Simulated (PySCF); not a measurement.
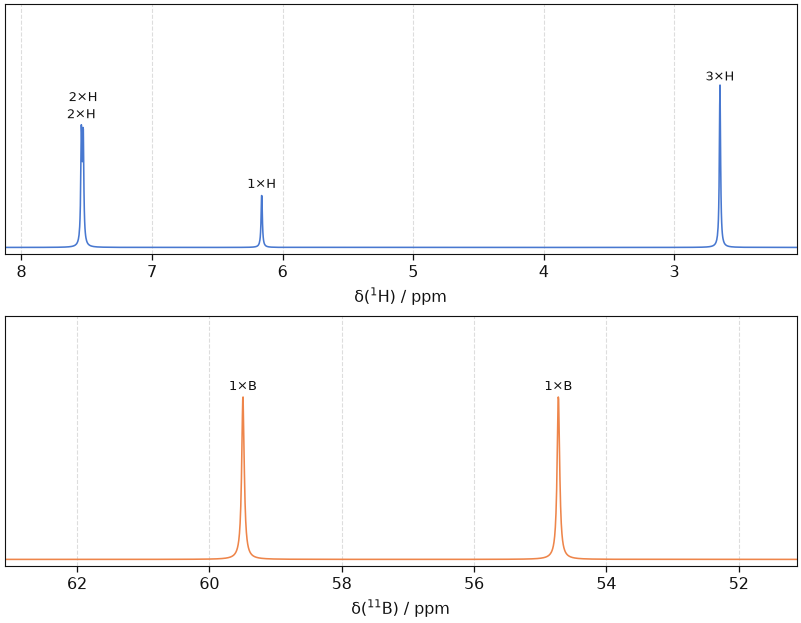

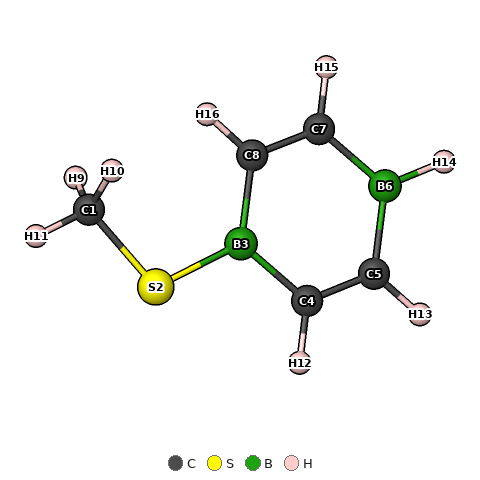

Spectrum and numbered structure of C₅H₈B₂S, SMILES CSB1C=CBC=C1. GIAO shifts, PBE0/pcSseg-1 (IEF-PCM acetonitrile) in PySCF 2.14.0, at a PBE0-D3(BJ)/def2-SVP geometry (no frequency check), against TMS for ¹H and BF₃.OEt₂ for ¹¹B computed at the same level. fully decoupled, line heights follow the number of nuclei, widths are arbitrary (no quadrupolar broadening); values of one conformer, averaged over nuclei that symmetry, rotation about single bonds or ring flips exchange, these motions taken as fast; other conformers aren't averaged in.

> Assign the ¹H signals to the numbered atoms.

```csv
δ (ppm),nuclei,atoms
7.54,2,"H13, H15"
7.53,2,"H12, H16"
6.16,1,H14
2.65,3,"H9, H10, H11"
```

The order of signals that lie close, as those under 0.08 ppm apart, is within the error of the method.

> Which atoms give which ¹¹B line?

```csv
δ (ppm),nuclei,atoms
59.5,1,B6
54.7,1,B3
```

The PBE0/pcSseg-1 NMR shielding run behind this (16 atoms in its input) took 19 s of wall time on one thread of Arm Neoverse V2, with a peak memory of 1 GiB. The host was shared, so the time is rough.
